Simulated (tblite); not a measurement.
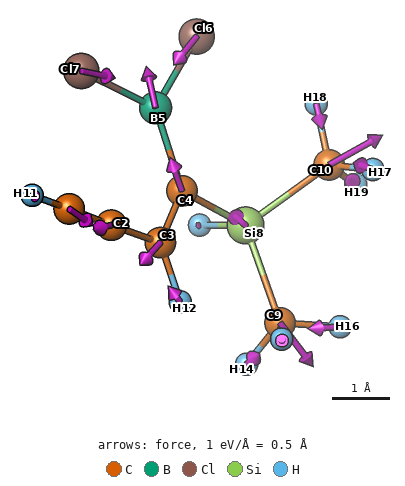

Starting geometry of C$_{6}$H$_{9}$BCl$_{2}$Si with the computed forces as purple arrows. The picture is a ball-and-stick view, seen from a free direction.

Theory: GFN2-xTB geometry optimisation, gas phase (tblite). 

> What follows when this structure is relaxed?

It isn't relaxed: the largest force vector, on a C atom, is 2.30 eV/Å. The final displacements have little in common with the starting forces (cosine between the two patterns 0.22). The largest move after the best rigid fit is that of a Cl atom, 1.01 Å. Largest moves by element: Cl 1.01 Å, H 0.79 Å, C 0.28 Å, B 0.28 Å, Si 0.12 Å. Some distances before and after: Cl–Si 3.444 → 3.279 Å, B–Cl 1.867 → 1.730 Å, B–Cl 1.816 → 1.724 Å, C–Si 1.842 → 1.906 Å. Bond angles that change, for instance: B–C–Si 123.9° → 117.1°, C–Si–C 115.0° → 108.4°, C–Si–H 106.7° → 111.8°. Among other motions, groups turn about C–Si by about 40°, B–C by about 25°. After 123 geometry steps the energy has fallen by 0.761 eV. The run took 2.7 s on 1 thread of Arm Neoverse N1, with other jobs on the host.
